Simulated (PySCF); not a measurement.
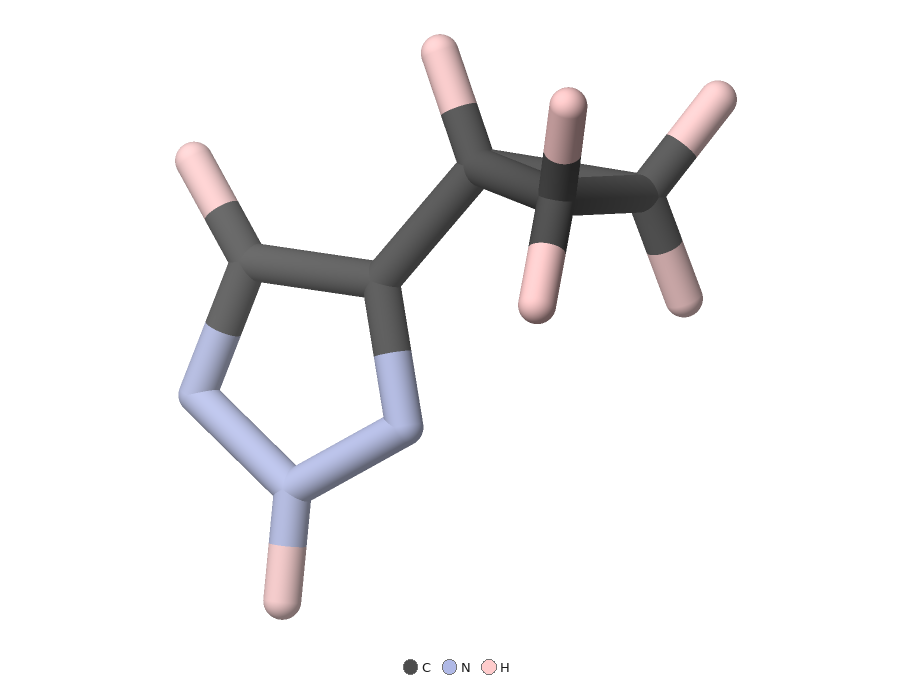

The geometry was computed by an optimisation with GFN2-xTB. No frequency run is at hand to confirm it as a minimum. Level of theory: ωB97X-D/def2-SVPD, gas phase (PySCF 2.14.0). Excitations: vertical, linear response.

Q: Give the mean static polarisability at this level.

A: 74.2 bohr³.

Q: Give the lowest vertical singlet excitation at this level.

A: 6.31 eV.

Q: Give the dipole moment at this level.

A: 0.76 D.

Q: Estimate the brightest of the 8 lowest singlets.

A: 8.06 eV.

Timing: the TDDFT wB97X-D/def2-SVPD run behind this (15 atoms in its input) needed 50 s of wall time on one thread of Arm Neoverse V1, with a peak memory of 0.9 GiB. The host was shared with other jobs.
